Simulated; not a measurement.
**Two runs on GaHBr**

System: GaHBr, multiplicity 2, SMILES [GaH][Br].
Method of the first run: UKS r2SCAN0-D4/def2-TZVP.

Text and figures count atoms from 1; the logs count them from 0 in places.

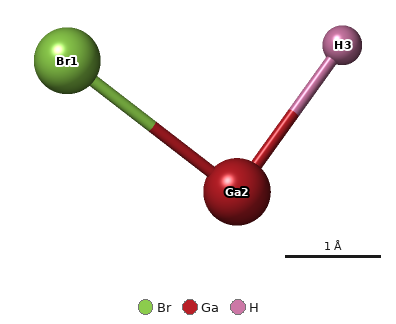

Figure 1. The input geometry (ball-and-stick view, seen at an oblique angle; atoms are numbered from 1 in the order of the input). Sticks mark near contacts.

**Input, the first run**
```yaml
crystal:
  periodic: [false, false, false]
  atoms:
    - { symbol: Br, position_ang: [1.659963, -0.218615, 0.872786] }
    - { symbol: Ga, position_ang: [-0.328899, -0.587812, -0.232015] }
    - { symbol: H, position_ang: [-0.703307, 1.329835, -0.255753] }
magnetization:
  spin_polarized: true
  initial_magnetization: 1
basis:
  gaussian: { orbitals: def2-TZVP }
hamiltonian:
  xc: { name: r2SCAN0 }
  dispersion: d4
output:
  forces: true
```

Launched with:
```bash
dft run input.yaml --threads 1 --pin off --max-ram 2560MiB --backend cpu --events-out ev --progress --plain --runs-dir out
```

Hardware: 1 thread of Arm Neoverse V2, 112 GiB of memory available, shared host.

**Output (the first run)**
```
Engine: dft, aarch64-unknown-linux-gnu
Functional definition: r2SCAN0
  parameter a = 0.25
  parameter k0 = 0.174
  parameter k1 = 0.065
  parameter a1 = 4.9479
  exchange = (1 - a)*r2scan_x(k0 = k0, k1 = k1, a1 = a1) + a*exact_x
  correlation = r2scan_c
701 factors; integrals over basis functions are off by at most 1.3e-3 eV
mean field evaluation 1: about -122437.9180 eV, gradient 1.3e1 eV
mean field evaluation 2: about -122437.5982 eV, gradient 1.9e1 eV
mean field evaluation 4: about -122438.9138 eV, gradient 7.2e-1 eV
mean field evaluation 8: about -122438.9458 eV, gradient 2.1e-1 eV
mean field evaluation 16: about -122438.9476 eV, gradient 1.2e-3 eV
mean field -122438.94756745 eV, -4499.5483310042 hartree, gradient 4.0e-5 eV, S^2 0.787273; 0 other end points of the search recorded, 0 dependent functions left out
the calculation of the forces begins
reference -122438.94757647 eV, -4499.5483313358 hartree; 34, 33 occupied and 68, 69 virtual orbitals, 701 factors
Total energy: -122438.96426921 eV, -4499.5489447828 hartree
Atom 0 at     1.659963    -0.218615     0.872786 Å, force     0.406390    -0.315366     0.189513 eV/Å
Atom 1 at    -0.328899    -0.587812    -0.232015 Å, force    -0.284162     1.765302     0.010715 eV/Å
Atom 2 at    -0.703307     1.329835    -0.255753 Å, force    -0.122229    -1.449936    -0.200228 eV/Å
Dipole moment:    -0.363401    -0.200668    -0.214218 e Å
```

The second run used a changed input.

**The two runs side by side**

| quantity | the first run | the second run |
| --- | --- | --- |
| outcome | converged | converged |
| total energy (hartree) | −4499.548945 | −4499.562633 |
| ⟨S²⟩ | 0.787 | 0.766 |
| largest force (eV/Å) | 1.788 | 1.548 |
| basis functions | 102 | 102 |
| wall time (shared host) | 14 s | 13 s |

Which change of the input explains these differences?

The change (lines with − go, lines with + come):
```diff
-    - { symbol: H, position_ang: [-0.703307, 1.329835, -0.255753] }
+    - { symbol: H, position_ang: [-0.790967, 1.085021, -0.325637] }
```

With the same method and basis, the second run lies 8.6 kcal/mol lower. The largest force goes from 1.788 to 1.548 eV/Å.

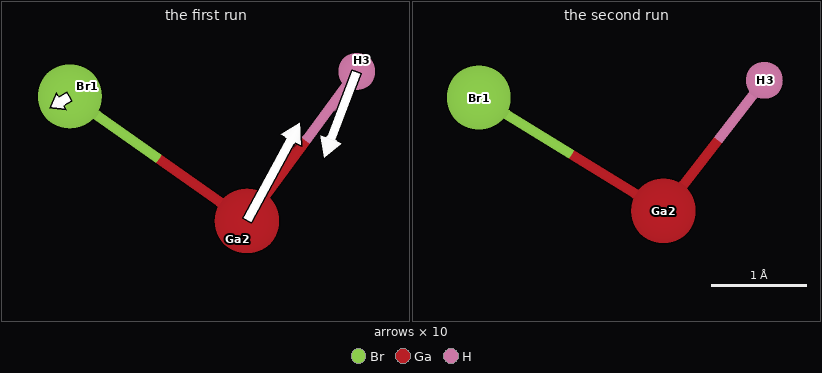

Figure 2. The two input geometries at one scale (ball-and-stick view, seen on its broad side). The white arrows on the first give the shifts of the atoms after the best rigid fit, magnified 10 times. The atom that moves furthest after the best rigid fit is Ga2 (0.12 Å). By element the largest moves are Ga 0.12 Å, H 0.10 Å, Br 0.03 Å. Among the contacts that change: Ga2–H3 1.954 → 1.738 Å.

**Output (the second run)**
```
Engine: dft, aarch64-unknown-linux-gnu
Functional definition: r2SCAN0
  parameter a = 0.25
  parameter k0 = 0.174
  parameter k1 = 0.065
  parameter a1 = 4.9479
  exchange = (1 - a)*r2scan_x(k0 = k0, k1 = k1, a1 = a1) + a*exact_x
  correlation = r2scan_c
701 factors; integrals over basis functions are off by at most 1.2e-3 eV
mean field evaluation 1: about -122438.4457 eV, gradient 1.3e1 eV
mean field evaluation 2: about -122438.2836 eV, gradient 1.7e1 eV
mean field evaluation 4: about -122439.3044 eV, gradient 5.2e-1 eV
mean field evaluation 8: about -122439.3237 eV, gradient 1.0e-1 eV
mean field evaluation 16: about -122439.3240 eV, gradient 7.3e-4 eV
mean field -122439.32402816 eV, -4499.5621656804 hartree, gradient 6.0e-5 eV, S^2 0.766075; 0 other end points of the search recorded, 0 dependent functions left out
the calculation of the forces begins
reference -122439.32403722 eV, -4499.5621660134 hartree; 34, 33 occupied and 68, 69 virtual orbitals, 701 factors
Total energy: -122439.33675563 eV, -4499.5626334060 hartree
Atom 0 at     1.659963    -0.218615     0.872786 Å, force     0.298565    -0.340422     0.129149 eV/Å
Atom 1 at    -0.328899    -0.587812    -0.232015 Å, force    -0.159015     1.539035     0.057101 eV/Å
Atom 2 at    -0.790967     1.085021    -0.325637 Å, force    -0.139550    -1.198612    -0.186250 eV/Å
Dipole moment:    -0.378108    -0.193024    -0.221426 e Å
```
